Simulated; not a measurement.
# FH$_{3}$OSi···SiH$_{4}$: what the fields show

Input

```
crystal:
  periodic: [false, false, false]
  atoms:
    - { symbol: Si, position_ang: [-0.340454, -1.446315, 0.173636] }
    - { symbol: Si, position_ang: [0.869816, 1.840532, -0.291865] }
    - { symbol: H, position_ang: [0.204935, -0.683266, -0.958457] }
    - { symbol: H, position_ang: [0.390035, -2.722189, 0.37703] }
    - { symbol: O, position_ang: [-1.938642, -1.673987, -0.158412] }
    - { symbol: H, position_ang: [1.014156, 1.08371, 0.928122] }
    - { symbol: F, position_ang: [-0.192887, -0.617112, 1.585753] }
    - { symbol: H, position_ang: [1.259858, 3.258554, -0.062332] }
    - { symbol: H, position_ang: [-0.543253, 1.803076, -0.754998] }
    - { symbol: H, position_ang: [1.748942, 1.275726, -1.350713] }
    - { symbol: H, position_ang: [-2.472606, -2.118628, 0.512336] }
basis:
  gaussian: { orbitals: "6-31G*" }
hamiltonian:
  xc: b3lyp
  dispersion: d4
relax:
  f_tol: 0.03
  max_steps: 50
output:
  orbitals: {}
```

Command:

```sh
dft run input.yaml --threads 2 --pin off --max-ram 3072MiB --backend cpu --events-out ev --progress --plain --runs-dir out
```

The fields are those of the relaxed geometry.

Method: RKS B3LYP-D4/6-31G*.

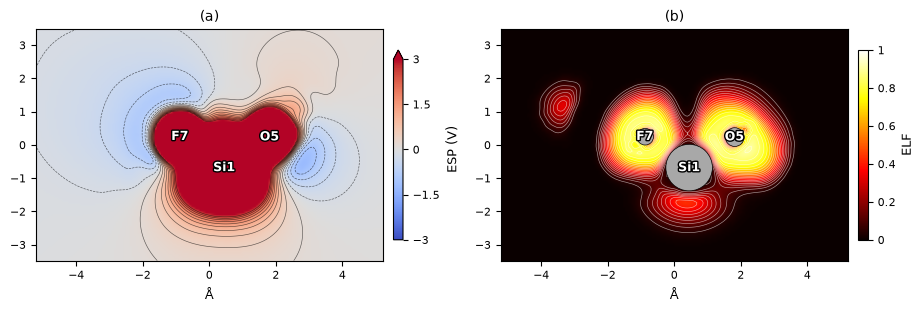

Figure 1. (a) molecular electrostatic potential; (b) electron localisation function on the plane of atoms O5, Si1 and F7. Grey discs cover the atomic cores in the ELF map.

> What do the fields say about this system?

- The section cuts through Si, O and F sites.
- Si–F (1.62 Å): the ELF peaks at about 0.85 in the valence shell of F, 0.6 Å from its nucleus, and is about 0.50 at the midpoint.
- Si–O (1.65 Å): the ELF peaks at about 0.90 between the atoms: a shared but strongly polarised pair.
- The ELF also peaks beside F7 and O5, away from the bonds: lone-pair regions.
- Outside the dense part of the complex the potential is most negative (−1.3 V) near O5.

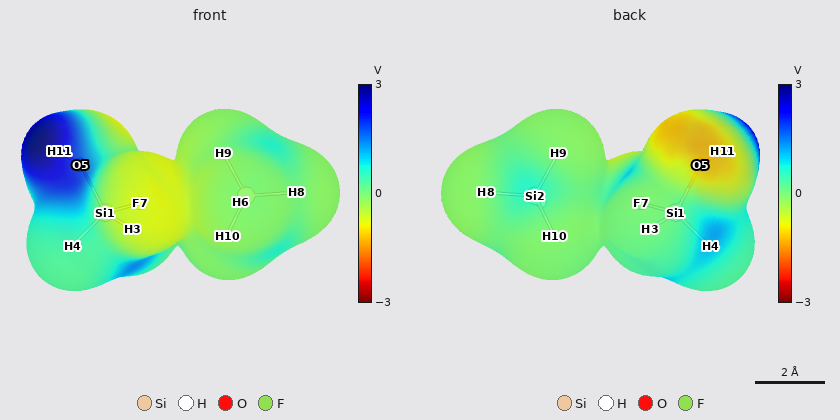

Figure 2. The electrostatic potential painted on the density surface at 0.002 e/bohr³, seen from the front and from behind; the colour scale runs from red (negative) to blue (positive).

> Which sites attract a positive test charge, and which a negative one?

A positive charge is drawn to the negative regions and a negative charge to the positive ones. The most negative region (about −1.3 V) lies over O5, the most positive (about +2.9 V) over H11. O5 is a likely acceptor of a hydrogen bond.

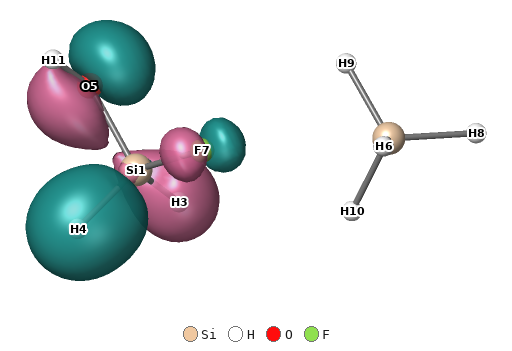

Figure 3. The HOMO at ±0.15 Å⁻³ᐟ² (teal and pink are the two phases), seen across its widest extent.

> Where does this orbital lie, and at what energy?

It lies mainly on O5 (about 35 %), Si1 (about 20 %), H4 (about 20 %), H3 (about 10 %) and F7 (about 5 %). Its energy is −8.95 eV.

Timing: the B3LYP-D4/6-31G* relaxation behind this (11 atoms in its input) took 29 s of wall time on 2 threads of Arm Neoverse V1, with a peak memory of 0.17 GiB. The host was shared with other jobs. The program was a development build.
